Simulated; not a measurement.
**Run report: LuTa2, band-structure calculation**

System: LuTa2 (P6₃/mmc, 6 atoms in the cell).
Method: DFT PBE, scalar-relativistic, plane waves, PAW, no spin polarisation.

The structure was made by a generator, so it may or may not be a known phase. Figures and captions count atoms from 1; the log counts them from 0 in places.

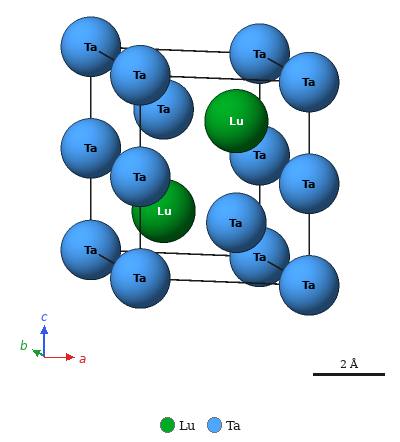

*The input geometry (spheres-only view of the cell of the calculation, seen slightly off an axis).*

Results in brief:

| quantity | value |
| --- | --- |
| outcome | converged |
| space group (tolerance 0.01 Å) | P6₃/mmc (194) |
| electrons treated | 102 |
| free energy | −69190.9398 eV |
| Fermi energy | 17.543 eV |
| gap on the k-point mesh | none (metallic) |
| pressure | 0.00 GPa |
| largest force (length of the vector) | under 0.001 eV/Å |
| hardware | 1 thread of Arm Neoverse V2, 24 GiB of memory available, shared host |
| wall time | 3.1 min |
| peak memory | 0.91 GiB |

Notes:

Spin–orbit coupling is left out, which matters for Ta.

Input file:
```yaml
crystal:
  lattice:
    - [4.929963841, 0.0, 0.0]
    - [-2.4649819205, 4.2694739261, 0.0]
    - [0.0, 0.0, 5.8593914637]
  atoms:
    - { symbol: Lu, position: [0.3333333333, 0.6666666667, 0.25] }
    - { symbol: Lu, position: [0.6666666667, 0.3333333333, 0.75] }
    - { symbol: Ta, position: [0.3333333333, 0.6666666667, 0.75] }
    - { symbol: Ta, position: [0.6666666667, 0.3333333333, 0.25] }
    - { symbol: Ta, position: [0.0, 0.0, 0.0] }
    - { symbol: Ta, position: [0.0, 0.0, 0.5] }
basis:
  ecutwfc: 420
kpoints:
  mp_grid: { grid: [12, 12, 6] }
  band_path:
    path:
      - [[0.0, 0.0, 0.0], [0.5, 0.0, 0.0], [0.33333333, 0.33333333, 0.0], [0.0, 0.0, 0.0], [0.0, 0.0, 0.5], [0.5, 0.0, 0.5], [0.33333333, 0.33333333, 0.5], [0.0, 0.0, 0.5]]
      - [[0.5, 0.0, 0.5], [0.5, 0.0, 0.0]]
      - [[0.33333333, 0.33333333, 0.5], [0.33333333, 0.33333333, 0.0]]
    npoints: 14
hamiltonian:
  xc: pbe
scf:
  occupations: { method: gaussian, width: 0.1 }
  n_extra_bands: 15
output:
  forces: true
  stress: true
  eigenvalues: true
  populations: true
  dos: { projected: true, de: 0.02, nscf_kmesh: { grid: [15, 15, 8] } }
  bader: true
  write_density: true
  write_potential: true
  elf: true
  volumetric_format: npy
```

Command:
```bash
dft run input.yaml --threads 1 --pin off --max-ram 2560MiB --backend cpu --events-out ev --progress --plain --runs-dir out
```

What the program printed:
```
Lu: projections on atomic orbitals take those of the free atom [Kr 4d10] 4f14 5s2 5p6 5d1 6s2, of charge +0.00 (hamiltonian.pseudopotentials.projection_atoms); the dataset's partial waves leave at most 5.1e-5 of an orbital's norm unspanned inside its sphere
scf.n_extra_bands = 15 over 51 filled bands (N_el = 102.0): the run solves 66 bands
Engine: dft, aarch64-unknown-linux-gnu
Pseudopotentials: kind: paw
Pseudopotential: Lu, paw, valence charge 25, recommended cutoff 420 eV (normal), Lu.paw
Pseudopotential: Ta, paw, valence charge 13, recommended cutoff 420 eV (normal), Ta.paw
Functional definition: PBE
  parameter kappa = 0.804
  parameter beta = 0.06672455060314922
  exchange = pbe_x(kappa = kappa, mu = beta*pi^2/3)
  correlation = pbe_c(beta = beta)
Crystal: 6 atoms, lattice volume = 123.331 Å³
Basis set: ecut = 420 eV, 2401 PW (Γ), exchange–correlation on 72×72×80 points (8 copies of the dense FFT grid, shifted against one another)
Bands: 66, of which v1, the nominal top of the filled ones, is band 51 counted from 1 (50 counted from 0)
Symmetry: 24 space group operations
Space group: P63/mmc (ITA 194), of the structure as read, at distance tolerance 5.0e-5 Å
k-points: 76 of 864
Non-local potential: Lu, projectors of the file, l = 0: 3, l = 1: 2, l = 2: 2, l = 3: 3
Non-local potential: Ta, projectors of the file, l = 0: 3, l = 1: 2, l = 2: 2, l = 3: 1
PAW form: soft (Blöchl's): semilocal exchange-correlation on the pseudo side does not see the compensation charge
PAW one-centre angular grid: Lu, 590 points (default); XC on 64 Gauss nodes
PAW one-centre angular grid: Ta, 590 points (default); XC on 64 Gauss nodes
Initial density: superposition of atomic densities (neutral atoms: chi_scale 0, normalization atom), corrected by the library's trained network
Initial wavefunctions: pseudopotential atomic-orbital guess
Functional: x = pbe(κ = 0.804, μ = 0.2195149727645171), c = pbe(β = 0.06672455060314922)
SCF iter   1: F=—  HF=-69190.951940 eV  |F-HF|=—  |Δ(HF+E_count)|=         —  Δρ=6.79e-3  dr2=7.75e-2  ethr=1.77e-3  ⟨swp⟩=6.2  Hψ=22461  notcnv=0  defer=33
preconditioner: auto → Kerker (q_TF=auto, 2.643 Å⁻¹)  [metal: Δε(μ)=0.004 eV  Ē_g=9.775 eV  σ=0.100 eV  W_gap=0.02  n_scr=40 (ndim 8)  ℏωp=27.2 eV  f_vac=0.000  D(μ)=7.15/eV (n_scr^D=72)]
SCF iter   2: F=—  HF=-69190.944872 eV  |F-HF|=—  |Δ(HF+E_count)|=   7.07e-3  Δρ=4.05e-3  dr2=2.90e-2  ethr=7.60e-5  ⟨swp⟩=2.1  Hψ=9305  notcnv=0  defer=57
SCF iter   3: F=—  HF=-69190.943750 eV  |F-HF|=—  |Δ(HF+E_count)|=   1.12e-3  Δρ=1.90e-3  dr2=4.29e-3  ethr=2.84e-5  ⟨swp⟩=2.2  Hψ=7313  notcnv=0  defer=57
SCF iter   4: F=—  HF=-69190.939863 eV  |F-HF|=—  |Δ(HF+E_count)|=   3.89e-3  Δρ=5.38e-4  dr2=2.99e-4  ethr=4.20e-6  ⟨swp⟩=3.0  Hψ=9780  notcnv=0  defer=57
SCF iter   5: F=—  HF=-69190.939824 eV  |F-HF|=—  |Δ(HF+E_count)|=   3.95e-5  Δρ=1.79e-4  dr2=3.71e-5  ethr=2.94e-7  ⟨swp⟩=2.0  Hψ=9583  notcnv=0  defer=59
SCF iter   6: F=—  HF=-69190.939785 eV  |F-HF|=—  |Δ(HF+E_count)|=   3.83e-5  Δρ=3.58e-5  dr2=1.35e-6  ethr=3.63e-8  ⟨swp⟩=3.0  Hψ=9107  notcnv=0  defer=59
SCF iter   7: F=—  HF=-69190.939817 eV  |F-HF|=—  |Δ(HF+E_count)|=   3.16e-5  Δρ=7.82e-6  dr2=5.96e-8  ethr=9.80e-11  ⟨swp⟩=17.2  Hψ=55989  notcnv=0
SCF iter   8: F=-69190.939817 eV  HF=-69190.939817 eV  |F-HF|=2.44e-8  |Δ(HF+E_count)|=   1.37e-9  Δρ=2.48e-6  dr2=5.85e-9  ethr=5.84e-11  ⟨swp⟩=10.1  Hψ=39038  notcnv=0
SCF 1 converged in 8 iterations: F = -69190.939817 eV  dr2 = 5.85e-9
  greatest PAW one-centre occupation: 0.999 electrons in one spin orbital (limit 2), on the Ta atom at site 3 (counted from 0), in its partial waves of l = 0
NSCF: frozen V_eff on 129 k-points
NSCF: frozen V_eff on 135 k-points
SCF converged after 8 iterations
Free energy (F): -69190.939817 eV
Harris-Foulkes:  -69190.939817 eV  (|F-HF|=2.44e-8)
Internal energy: -69190.903432 eV  (E = F + TS)
E sigma→0 (E₀):  -69190.921624 eV
Entropy (-TS):   -0.036385 eV (-6.064 meV/atom)
Fermi energy:    17.543493 eV
--- Per-component energies (eV) ---
  E_band       = -277.360777
  E_kinetic    = 2306.571377
  E_local      = -15601.829738  (includes V_loc(G=0)·N_el)
  E_nonlocal   = 1205.575291
  E_hartree    = 6447.040020
  E_xc         = -1311.437964
  E_vxc        = -1334.496098  (∫ρ·V_xc dr)
  E_paw        = -48333.302194  (= ΣΔE_a)
  E_vpaw       = 252.741523  (= ΣTr[D̂ρ^β])
  E_aug_tail   = 0.000634  (compensation charges beyond the density's cutoff)
  E_ewald      = -13903.520858
  E_smearing   = -0.036385  (= −TS)
  E_closure    = 0.000000  (closes the sum)
  Σ components = -69190.939817   (vs F -69190.939817, Δ=0.00e0)
--- Forces (eV/Å), atoms counted from 1 ---
  atom   1  Lu     0.00000000     0.00000000     0.00000000
  atom   2  Lu     0.00000000    -0.00000000    -0.00000000
  atom   3  Ta     0.00000000     0.00000000    -0.00000000
  atom   4  Ta     0.00000000    -0.00000000     0.00000000
  atom   5  Ta     0.00000000     0.00000000     0.00000000
  atom   6  Ta     0.00000000     0.00000000     0.00000000
  max |Σ_I F_I| component: 6.48e-17 eV/Å
--- Stress (GPa, compression-positive) ---
       -0.001360       0.000000      -0.000000
        0.000000      -0.001360       0.000000
       -0.000000       0.000000       0.000090
  P = ⅓ Tr σ = -0.0009 GPa (-0.009 kbar)
--- Band table (eV; the first three rows and the last of 76) ---
  k-point 0: bands = ["-50.3069", "-50.2684", "-50.1833", "-50.1821", "-37.6254", "-37.6236", "-17.0060", "-16.8947", "-16.8947", "-16.7933", "-16.7607", "-16.7386", "-16.7386", "-16.7144", "-16.7144", "-16.6119", "-16.6119", "-16.3803", "-8.4289", "-8.4289", "-8.4161", "-8.4007", "-8.4007", "-8.3629", "10.1404", "13.4439", "13.4485", "13.4485", "13.4496", "13.4496", "13.4514", "13.4554", "13.4643", "13.4692", "13.4692", "13.4746", "13.4746", "13.4805", "13.4872", "14.5406", "14.5771", "14.6700", "14.6700", "15.1768", "15.1768", "15.5336", "16.6224", "16.6224", "16.6435", "16.6866", "16.6866", "17.8083", "18.3182", "18.3182", "19.2471", "19.2471", "19.8902", "19.8902", "20.1172", "20.1172", "21.6144", "21.6144", "21.6975", "21.6975", "23.5635", "23.5635"]
  k-point 1: bands = ["-50.3044", "-50.2710", "-50.1832", "-50.1821", "-37.6254", "-37.6238", "-16.9673", "-16.8876", "-16.8876", "-16.7864", "-16.7650", "-16.7650", "-16.7605", "-16.6917", "-16.6917", "-16.6153", "-16.6153", "-16.4231", "-8.4272", "-8.4272", "-8.4234", "-8.4028", "-8.4028", "-8.3775", "10.3329", "13.4184", "13.4398", "13.4398", "13.4422", "13.4422", "13.4467", "13.4555", "13.4580", "13.4742", "13.4742", "13.4804", "13.4804", "13.4809", "13.4868", "13.8292", "14.7897", "14.7897", "14.8211", "15.2707", "15.2707", "16.0970", "16.4725", "16.4725", "16.5818", "16.5818", "16.9944", "18.0146", "18.4628", "18.4628", "19.2690", "19.2690", "19.7944", "19.7944", "20.0468", "20.0468", "21.5318", "21.5318", "21.6309", "21.6309", "22.8525", "23.5880"]
  k-point 2: bands = ["-50.2974", "-50.2782", "-50.1829", "-50.1822", "-37.6251", "-37.6242", "-16.8676", "-16.8676", "-16.8643", "-16.8019", "-16.8019", "-16.7660", "-16.7633", "-16.6646", "-16.6646", "-16.6256", "-16.6256", "-16.5381", "-8.4354", "-8.4225", "-8.4225", "-8.4092", "-8.4084", "-8.4084", "10.8797", "12.6973", "13.4285", "13.4285", "13.4321", "13.4321", "13.4440", "13.4471", "13.4553", "13.4722", "13.4812", "13.4812", "13.4822", "13.4853", "13.4853", "13.4855", "15.1215", "15.1215", "15.4683", "15.5335", "15.5335", "16.0873", "16.0873", "16.2950", "16.2950", "16.5087", "17.9958", "18.6057", "18.8340", "18.8340", "19.3358", "19.3358", "19.6088", "19.6088", "19.7742", "19.7742", "21.1791", "21.4148", "21.4148", "21.4992", "21.4992", "21.8035"]
  k-point 75: bands = ["-50.2865", "-50.2865", "-50.1838", "-50.1838", "-37.6256", "-37.6256", "-16.9056", "-16.9056", "-16.8029", "-16.8029", "-16.7780", "-16.7780", "-16.7318", "-16.7318", "-16.6127", "-16.6127", "-16.5883", "-16.5883", "-8.4603", "-8.4603", "-8.4105", "-8.4105", "-8.4006", "-8.4006", "13.4151", "13.4151", "13.4235", "13.4235", "13.4306", "13.4306", "13.4521", "13.4521", "13.4613", "13.4613", "13.4636", "13.4636", "13.4797", "13.4797", "13.8936", "13.8936", "14.3945", "14.3945", "14.7682", "14.7682", "16.0196", "16.0196", "16.7619", "16.7619", "16.9642", "16.9642", "17.2342", "17.2342", "17.7940", "17.7940", "18.4086", "18.4086", "18.7807", "18.7807", "19.5223", "19.5223", "20.7158", "20.7158", "21.7055", "21.7055", "22.3408", "22.3408"]
--- Löwdin populations: 6 sites ---
  site symbol       q [e]
     0     Lu     25.3367
     1     Lu     25.3367
     2     Ta     12.8436
     3     Ta     12.8436
     4     Ta     12.5991
     5     Ta     12.5991
  spilling = 0.004324 (of n_electrons = 102.000000)
--- Bader charges: 6 sites ---
  site symbol  charge [e]  shift [e]
     0     Lu      0.9576     0.0000
     1     Lu      0.9576     0.0000
     2     Ta     -0.7427     0.0000
     3     Ta     -0.7427     0.0000
     4     Ta     -0.2149     0.0000
     5     Ta     -0.2149     0.0000
  estimated error of the sums over rays = 1.0e-3 e
```

File bader_charges.tsv:
```
# site	symbol	x_ang	y_ang	z_ang	partial_charge_e	electrons	volume_ang3	relative_density_drop	shared_charge_e	partial_wave_shift_e
# quadrature_error_electrons = 1.0e-3
0	Lu	0.0000	2.8463	1.4648	0.95758	70.04242	15.43	-	0.95758	0.00000
1	Lu	2.4650	1.4232	4.3945	0.95759	70.04241	15.43	-	0.95759	0.00000
2	Ta	0.0000	2.8463	4.3945	-0.74268	73.74268	24.15	-	-0.74268	0.00000
3	Ta	2.4650	1.4232	1.4648	-0.74269	73.74269	24.15	-	-0.74269	0.00000
4	Ta	0.0000	0.0000	0.0000	-0.21490	73.21490	22.08	-	-0.21490	0.00000
5	Ta	0.0000	0.0000	2.9297	-0.21491	73.21491	22.08	-	-0.21491	0.00000
```

File populations.tsv:
```
# site	symbol	l	j	q
# orbitals = lowdin
# n_electrons = 102.000000
# spilling = 0.004324
# projection_atom_Lu: [Kr 4d10] 4f14 5s2 5p6 5d1 6s2
0	Lu	0_5S	-	1.976363
0	Lu	0_6S	-	0.726407
0	Lu	1_5P	-	5.965540
0	Lu	2_5D	-	2.700656
0	Lu	3_4F	-	13.967780
1	Lu	0_5S	-	1.976363
1	Lu	0_6S	-	0.726407
1	Lu	1_5P	-	5.965540
1	Lu	2_5D	-	2.700656
1	Lu	3_4F	-	13.967780
2	Ta	0_5S	-	1.921888
2	Ta	0_6S	-	0.845057
2	Ta	1_5P	-	5.956354
2	Ta	2_5D	-	4.120341
3	Ta	0_5S	-	1.921888
3	Ta	0_6S	-	0.845057
3	Ta	1_5P	-	5.956354
3	Ta	2_5D	-	4.120341
4	Ta	0_5S	-	1.944989
4	Ta	0_6S	-	0.810513
4	Ta	1_5P	-	5.983008
4	Ta	2_5D	-	3.860577
5	Ta	0_5S	-	1.944989
5	Ta	0_6S	-	0.810513
5	Ta	1_5P	-	5.983008
5	Ta	2_5D	-	3.860577
```

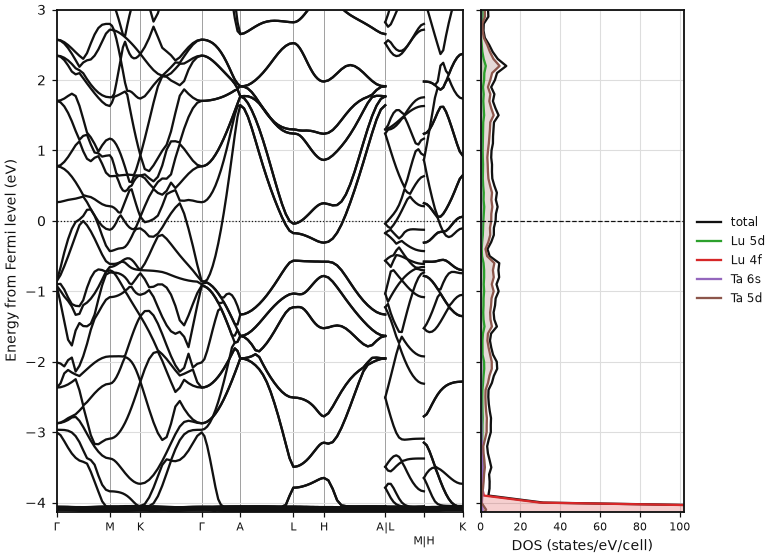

*Band structure along Γ–M–K–Γ–A–L–H–A|L–M|H–K and density of states (projected on Löwdin-orthogonalised atomic shells), with energies from the Fermi level.*

Bands cross the Fermi level: a metal at this level of theory.

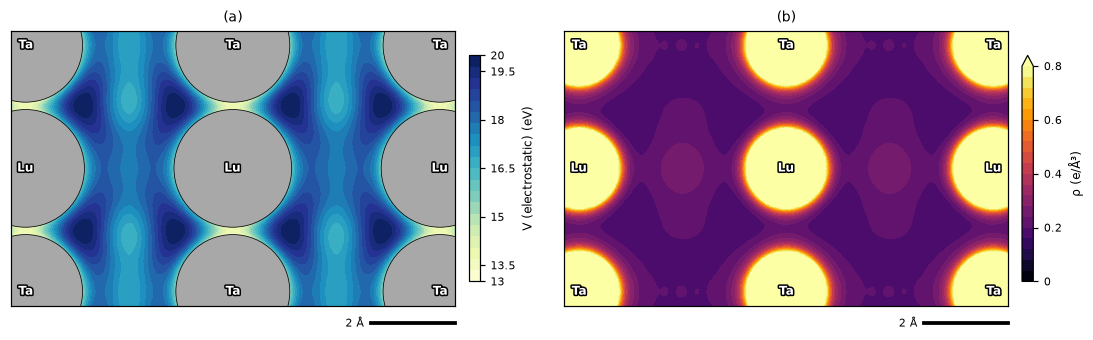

*(a) electrostatic potential (local pseudopotential plus Hartree) felt by an electron; (b) valence pseudo-density on the (100) plane of the conventional cell. Grey discs, where drawn, cover atomic cores.*

The section cuts through Lu and Ta sites. Lu–Ta (2.93 Å): ρ at the midpoint is about 0.23 e/Å³. Away from the nuclei the density in this plane falls to 0.17 e/Å³ at its lowest. Outside the cores the potential energy rises away from the atoms and is highest about 1.8 Å from the nearest atoms; outside the discs it spans about 7 eV, and its zero is arbitrary. Core electrons are frozen (PAW), so the fields are smoothed inside the atomic spheres.

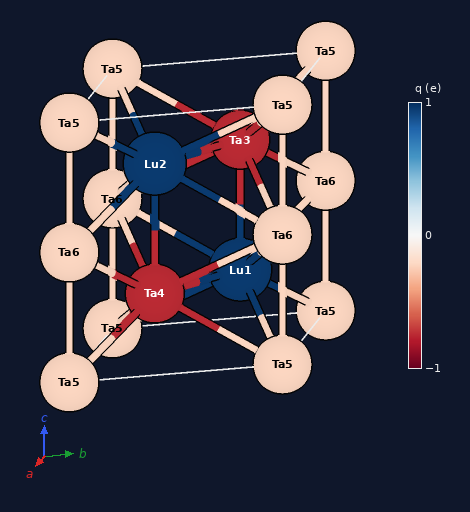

*Bader charges, as the colour of each atom (ball-and-stick view of the cell of the calculation, seen slightly off an axis; atoms are numbered from 1 in the order of the input).*

By element: Lu +0.96 and Ta −0.74 to −0.21 e.
